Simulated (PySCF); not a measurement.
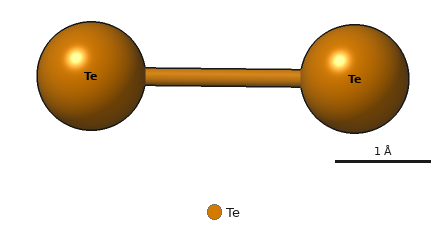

*The structure (ball-and-stick view, seen at an oblique angle).*

Bond lengths as drawn: Te–Te 2.77 Å.

## Te$_{2}$: single-point calculation (part 1 of 2)

- system: Te$_{2}$, multiplicity 3
- method: ROHF/def2-svp, casscf (PySCF 2.14.0)

Some settings of this run were made unusual or wrong on purpose.

## The input
```python
from pyscf import gto, scf, mcscf

mol = gto.M(
    atom='Te 0 0 0; Te 0 0 2.772',
    basis='def2-svp',
    ecp={'Te': 'def2-svp'},
    charge=0,
    spin=2,
    verbose=4,
)
mf = scf.ROHF(mol)
field = 0.2  # electric field along z, atomic units
h = mf.get_hcore() + field*mol.intor('int1e_r')[2]
mf.get_hcore = lambda *args: h
e_nuc = mol.energy_nuc() - field*mol.atom_charges() @ mol.atom_coords()[:, 2]
mf.energy_nuc = lambda *args: e_nuc
mf.kernel()
mc = mcscf.CASSCF(mf, 6, 6)
mc.kernel()
mc.analyze()
mf.dip_moment()
print('orbital energies (hartree):', mf.mo_energy[..., max(0, mol.nelec[1]-3):mol.nelec[0]+3].round(4))
```

Run on 1 CPU thread, shared host.

Launch command:
```bash
OMP_NUM_THREADS=1 python input.py
```

## Output
```
PySCF version 2.14.0

[INPUT] verbose = 4
[INPUT] num. atoms = 2
[INPUT] num. electrons = 48
[INPUT] charge = 0
[INPUT] spin (= nelec alpha-beta = 2S) = 2
[INPUT] symmetry False subgroup None
[INPUT] Mole.unit = angstrom
[INPUT] Symbol           X                Y                Z      unit          X                Y                Z       unit  Magmom
[INPUT]  1 Te     0.000000000000   0.000000000000   0.000000000000 AA    0.000000000000   0.000000000000   0.000000000000 Bohr   0.0
[INPUT]  2 Te     0.000000000000   0.000000000000   2.772000000000 AA    0.000000000000   0.000000000000   5.238320817294 Bohr   0.0

nuclear repulsion = 109.95890097039
number of shells = 20
number of NR pGTOs = 122
number of NR cGTOs = 52
basis = def2-svp
ecp = {'Te': 'def2-svp'}

******** <class 'pyscf.scf.rohf.ROHF'> ********
method = ROHF
initial guess = minao
damping factor = 0
level_shift factor = 0
DIIS = <class 'pyscf.scf.diis.CDIIS'>
diis_start_cycle = 1
diis_space = 8
diis_damp = 0
SCF conv_tol = 1e-09
SCF conv_tol_grad = None
SCF max_cycles = 50
direct_scf = True
direct_scf_tol = 1e-13
num. doubly occ = 23  num. singly occ = 2
Set gradient conv threshold to 3.16228e-05
init E= -478.305845103228

WARN: HOMO -0.550546300698765 >= LUMO -0.550546300698758

cycle= 1 E= -534.043770669759  delta_E= -55.7  |g|= 2.45  |ddm|= 9.43
  HOMO = 0.373057748325603  LUMO = 0.437148677568389  gap/eV = 1.74400
cycle= 2 E= -533.715291730462  delta_E= 0.328  |g|= 2.28  |ddm|= 7.63

WARN: HOMO 0.661518472029421 >= LUMO 0.504739851805024

cycle= 3 E= -535.623888841802  delta_E= -1.91  |g|= 0.654  |ddm|= 7.29

WARN: HOMO 0.366899742948139 >= LUMO 0.336575670243006

cycle= 4 E= -536.141029030694  delta_E= -0.517  |g|= 0.381  |ddm|= 5.08
  HOMO = 0.353452214816635  LUMO = 0.448911943376745  gap/eV = 2.59759
cycle= 5 E= -536.204343524041  delta_E= -0.0633  |g|= 0.153  |ddm|= 0.607
  HOMO = 0.353837826530068  LUMO = 0.480292227794264  gap/eV = 3.44100
cycle= 6 E= -536.218772024286  delta_E= -0.0144  |g|= 0.0307  |ddm|= 0.46
  HOMO = 0.351075222257771  LUMO = 0.488293871759773  gap/eV = 3.73391
cycle= 7 E= -536.219767640017  delta_E= -0.000996  |g|= 0.0105  |ddm|= 0.212
  HOMO = 0.346817494362229  LUMO = 0.486391623638914  gap/eV = 3.79801
cycle= 8 E= -536.219873688602  delta_E= -0.000106  |g|= 0.00758  |ddm|= 0.0654
  HOMO = 0.346034970025075  LUMO = 0.484532874958166  gap/eV = 3.76872
cycle= 9 E= -536.219935869899  delta_E= -6.22e-05  |g|= 0.00341  |ddm|= 0.0517
  HOMO = 0.344965629322716  LUMO = 0.483405636622371  gap/eV = 3.76714
cycle= 10 E= -536.219961207142  delta_E= -2.53e-05  |g|= 0.00104  |ddm|= 0.051
  HOMO = 0.344416482171082  LUMO = 0.482786363764498  gap/eV = 3.76524
cycle= 11 E= -536.219965434713  delta_E= -4.23e-06  |g|= 0.000223  |ddm|= 0.0313
  HOMO = 0.344371204471567  LUMO = 0.482817737798521  gap/eV = 3.76732
cycle= 12 E= -536.219965485038  delta_E= -5.03e-08  |g|= 1.48e-05  |ddm|= 0.00246
  HOMO = 0.344368008379335  LUMO = 0.482813405703118  gap/eV = 3.76729
cycle= 13 E= -536.219965485541  delta_E= -5.04e-10  |g|= 4.8e-06  |ddm|= 0.000285
  HOMO = 0.34436646316403  LUMO = 0.482812004084953  gap/eV = 3.76730
```

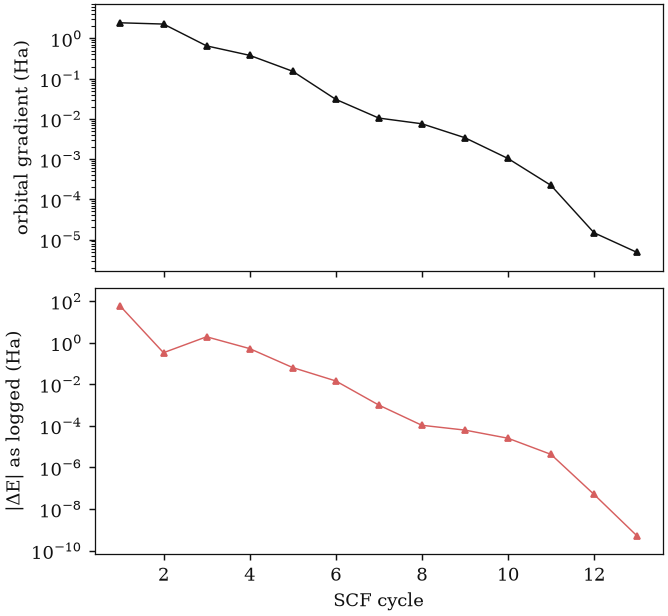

*Convergence of the self-consistent field: orbital gradient and size of the energy change against the SCF cycle.*

The residual falls at every step.

```
Extra cycle  E= -536.21996548556  delta_E= -1.89e-11  |g|= 1.63e-06  |ddm|= 1.4e-05
converged SCF energy = -536.21996548556

******** <class 'pyscf.mcscf.mc1step.CASSCF'> ********
CAS (4e+2e, 6o), ncore = 21, nvir = 25
max_cycle_macro = 50
max_cycle_micro = 4
conv_tol = 1e-07
conv_tol_grad = None
orbital rotation max_stepsize = 0.02
orbital rotation threshold for CI restart = 0.01
augmented hessian ah_max_cycle = 30
augmented hessian ah_conv_tol = 1e-12
augmented hessian ah_linear dependence = 1e-14
augmented hessian ah_level shift = 1e-08
augmented hessian ah_start_tol = 2.5
augmented hessian ah_start_cycle = 3
augmented hessian ah_grad_trust_region = 3
kf_trust_region = 3
kf_interval = 4
ci_response_space = 4
ci_grad_trust_region = 3
with_dep4 0
natorb = False
canonicalization = True
sorting_mo_energy = False
ao2mo_level = 2
internal_rotation = False
******** <class 'pyscf.fci.direct_spin1.FCISolver'> ********
max. cycles = 50
conv_tol = 1e-08
davidson only = False
linear dependence = 1e-12
level shift = 0.001
max iter space = 12
nroots = 1
pspace_size = 400
spin = None
CASCI E = -536.222335442564  S^2 = 2.0000000
Set conv_tol_grad to 0.000316228
macro iter   1 ( 21 JK    4 micro), CASSCF E = -536.224969755791  dE = -2.63431323e-03  S^2 = 2.0000000
               |grad[o]|=0.00513  |grad[c]|=0.00645  |ddm|=0.0101  |maxRot[o]|=0.314
macro iter   2 ( 21 JK    4 micro), CASSCF E = -536.227695282091  dE = -2.72552630e-03  S^2 = 2.0000000
               |grad[o]|=0.00594  |grad[c]|=0.00567  |ddm|=0.00563  |maxRot[o]|=0.314
macro iter   3 ( 21 JK    4 micro), CASSCF E = -536.229618272614  dE = -1.92299052e-03  S^2 = 2.0000000
               |grad[o]|=0.0037  |grad[c]|=0.00675  |ddm|=0.0065  |maxRot[o]|=0.282
macro iter   4 ( 18 JK    4 micro), CASSCF E = -536.230131215187  dE = -5.12942573e-04  S^2 = 2.0000000
               |grad[o]|=0.00311  |grad[c]|=0.00302  |ddm|=0.00642  |maxRot[o]|= 0.21
macro iter   5 (  7 JK    2 micro), CASSCF E = -536.230197529708  dE = -6.63145212e-05  S^2 = 2.0000000
               |grad[o]|=0.000439  |grad[c]|=0.00202  |ddm|=0.00152  |maxRot[o]|=0.0699
macro iter   6 (  7 JK    2 micro), CASSCF E = -536.230391617488  dE = -1.94087780e-04  S^2 = 2.0000000
               |grad[o]|=0.00116  |grad[c]|=0.00228  |ddm|=0.0019  |maxRot[o]|=0.0699
macro iter   7 ( 12 JK    3 micro), CASSCF E = -536.231458661322  dE = -1.06704383e-03  S^2 = 2.0000000
               |grad[o]|=0.0021  |grad[c]|=0.0116  |ddm|=0.0109  |maxRot[o]|=0.147
macro iter   8 ( 21 JK    4 micro), CASSCF E = -536.233644546825  dE = -2.18588550e-03  S^2 = 2.0000000
               |grad[o]|=0.00399  |grad[c]|=0.00883  |ddm|=0.00477  |maxRot[o]|=0.248
macro iter   9 ( 21 JK    4 micro), CASSCF E = -536.235479375534  dE = -1.83482871e-03  S^2 = 2.0000000
               |grad[o]|=0.00463  |grad[c]|=0.00878  |ddm|=0.00845  |maxRot[o]|=0.288
macro iter  10 ( 21 JK    4 micro), CASSCF E = -536.236238159622  dE = -7.58784088e-04  S^2 = 2.0000000
               |grad[o]|=0.00347  |grad[c]|=0.00734  |ddm|=0.00609  |maxRot[o]|=0.297
macro iter  11 ( 21 JK    4 micro), CASSCF E = -536.236571241750  dE = -3.33082128e-04  S^2 = 2.0000000
               |grad[o]|=0.00216  |grad[c]|=0.0118  |ddm|=0.0101  |maxRot[o]|=0.179
macro iter  12 ( 20 JK    4 micro), CASSCF E = -536.236761603416  dE = -1.90361666e-04  S^2 = 2.0000000
               |grad[o]|=0.00507  |grad[c]|=0.00392  |ddm|=0.00236  |maxRot[o]|=0.0937
macro iter  13 ( 20 JK    4 micro), CASSCF E = -536.236810472103  dE = -4.88686876e-05  S^2 = 2.0000000
               |grad[o]|=0.00233  |grad[c]|=0.00567  |ddm|=0.00211  |maxRot[o]|=0.0567
macro iter  14 ( 19 JK    4 micro), CASSCF E = -536.236805397493  dE =  5.07461016e-06  S^2 = 2.0000000
               |grad[o]|=0.00249  |grad[c]|=0.00407  |ddm|=0.00149  |maxRot[o]|=0.0589
macro iter  15 ( 19 JK    4 micro), CASSCF E = -536.236905201763  dE = -9.98042700e-05  S^2 = 2.0000000
               |grad[o]|=0.00234  |grad[c]|=0.00131  |ddm|=0.000825  |maxRot[o]|=0.0393
macro iter  16 ( 21 JK    4 micro), CASSCF E = -536.236919392121  dE = -1.41903581e-05  S^2 = 2.0000000
               |grad[o]|=0.00124  |grad[c]|=0.00295  |ddm|=0.00106  |maxRot[o]|=0.0203
macro iter  17 ( 17 JK    4 micro), CASSCF E = -536.236942077873  dE = -2.26857517e-05  S^2 = 2.0000000
               |grad[o]|=0.00131  |grad[c]|=0.00238  |ddm|=0.000798  |maxRot[o]|=0.028
macro iter  18 ( 16 JK    4 micro), CASSCF E = -536.236930560877  dE =  1.15169960e-05  S^2 = 2.0000000
               |grad[o]|=0.00119  |grad[c]|=0.00286  |ddm|=0.000981  |maxRot[o]|=0.0263
macro iter  19 ( 21 JK    4 micro), CASSCF E = -536.236979936045  dE = -4.93751681e-05  S^2 = 2.0000000
               |grad[o]|=0.0015  |grad[c]|=0.000967  |ddm|=0.000437  |maxRot[o]|=0.0413
macro iter  20 ( 15 JK    4 micro), CASSCF E = -536.236988436353  dE = -8.50030824e-06  S^2 = 2.0000000
               |grad[o]|=0.000619  |grad[c]|=0.00142  |ddm|=0.000671  |maxRot[o]|=0.0229
macro iter  21 ( 13 JK    4 micro), CASSCF E = -536.236989165707  dE = -7.29353587e-07  S^2 = 2.0000000
               |grad[o]|=0.000813  |grad[c]|=0.00137  |ddm|=0.000577  |maxRot[o]|=0.0101
macro iter  22 (  4 JK    1 micro), CASSCF E = -536.237001741864  dE = -1.25761568e-05  S^2 = 2.0000000
               |grad[o]|=0.000777  |grad[c]|=0.00144  |ddm|=0.000495  |maxRot[o]|=0.0291
macro iter  23 (  5 JK    1 micro), CASSCF E = -536.237002668384  dE = -9.26520329e-07  S^2 = 2.0000000
               |grad[o]|=0.000133  |grad[c]|=0.000521  |ddm|=0.000157  |maxRot[o]|=0.0115
macro iter  24 (  6 JK    1 micro), CASSCF E = -536.237002866923  dE = -1.98538942e-07  S^2 = 2.0000000
               |grad[o]|=6.34e-05  |grad[c]|=0.000277  |ddm|=6.41e-05  |maxRot[o]|=0.00439
macro iter  25 (  5 JK    1 micro), CASSCF E = -536.237002935970  dE = -6.90472461e-08  S^2 = 2.0000000
               |grad[o]|=3.93e-05  |grad[c]|=0.000179  |ddm|=3.21e-05  |maxRot[o]|=0.00182
1-step CASSCF converged in  25 macro (392 JK  83 micro) steps
CASSCF canonicalization
Density matrix diagonal elements [1.98898004 1.98691457 1.00003695 0.99998096 0.01208208 0.01200541]
CASSCF energy = -536.237002935970
CASCI E = -536.237002935970  E(CI) = -3.94995444763913  S^2 = 2.0000000
Natural occ [1.98905944 1.98693895 1.00008016 0.99994521 0.01200267 0.01197357]
Natural orbital (expansion on meta-Lowdin AOs) in CAS space
               #1        #2        #3        #4        #5
0 Te 4s         -0.00000  -0.01040  -0.01222   0.00731  -0.00000
0 Te 5s          0.00000   0.28751   0.05263  -0.03106   0.00000
0 Te 6s         -0.00000  -0.10778  -0.36196   0.21668  -0.00000
0 Te 7s          0.00000   0.01611   0.15430  -0.09241   0.00000
0 Te 4px         0.00000   0.00154   0.01123  -0.00664  -0.00000
0 Te 4py        -0.08683   0.04701   0.00196   0.00292   0.04672
0 Te 4pz        -0.05259  -0.07762  -0.00323  -0.00482   0.02830
0 Te 5px        -0.00000  -0.04169   0.18471  -0.11026  -0.00000
0 Te 5py         0.01656  -0.01099  -0.00112  -0.00174  -0.01886
0 Te 5pz        -0.01003  -0.01815  -0.00184  -0.00287   0.01143
0 Te 6px         0.00000   0.04490   0.46253  -0.27586  -0.00000
0 Te 6py         0.83201  -0.45772   0.00926   0.01543  -0.05833
0 Te 6pz        -0.50394  -0.75570   0.01529   0.02547   0.03533
0 Te 7px        -0.00000  -0.26363   0.18396  -0.11018  -0.00000
0 Te 7py        -0.12458   0.06670   0.01468   0.02729  -0.29166
0 Te 7pz        -0.07546  -0.11013  -0.02423  -0.04505  -0.17665
0 Te 4dxy        0.01444   0.03346  -0.03883  -0.06396   0.03876
0 Te 4dyz       -0.00000  -0.00716   0.08187  -0.04894   0.00000
0 Te 4dz^2      -0.02385   0.02027  -0.02352  -0.03874  -0.06400
0 Te 4dxz       -0.02386  -0.01024  -0.00024   0.00020   0.25792
0 Te 4dx2-y2     0.01329  -0.02138   0.00003   0.00002   0.00946
0 Te 5dxy       -0.05526  -0.08562   0.07259   0.11855  -0.11005
0 Te 5dyz       -0.00000  -0.05048  -0.18617   0.11128  -0.00000
0 Te 5dz^2      -0.09123   0.05186  -0.04397  -0.07180  -0.18170
0 Te 5dxz       -0.00881  -0.00453   0.00062  -0.00047  -0.76145
0 Te 5dx2-y2    -0.00006   0.00144  -0.00125   0.00097  -0.42009
1 Te 4s          0.00000   0.00155  -0.01267   0.00761  -0.00000
1 Te 5s         -0.00000  -0.04313   0.20076  -0.12074   0.00000
1 Te 6s          0.00000   0.02617  -0.12757   0.07655  -0.00000
1 Te 7s         -0.00000  -0.01480   0.02192  -0.01316   0.00000
1 Te 4px        -0.00000  -0.01563   0.00314  -0.00193  -0.00000
1 Te 4py         0.01952  -0.01029  -0.03454  -0.05782   0.00326
1 Te 4pz        -0.01182  -0.01698  -0.05703  -0.09546  -0.00197
1 Te 5px         0.00000  -0.00457   0.11808  -0.07085   0.00000
1 Te 5py        -0.00963   0.00514   0.01443   0.02416  -0.00175
1 Te 5pz         0.00583   0.00848   0.02383   0.03990   0.00106
1 Te 6px         0.00000   0.00704  -0.13058   0.07841  -0.00000
1 Te 6py        -0.05175   0.02405   0.24702   0.41306   0.01306
1 Te 6pz         0.03134   0.03971   0.40784   0.68197  -0.00791
1 Te 7px         0.00000   0.02874  -0.37219   0.22321  -0.00000
1 Te 7py        -0.04697   0.02531  -0.04998  -0.08378   0.02037
```

Timing: the PySCF run behind this (2 atoms in its input) took 9.4 s (wall time) on one thread of Arm Neoverse V1. The machine was shared with other jobs, which can slow a run.
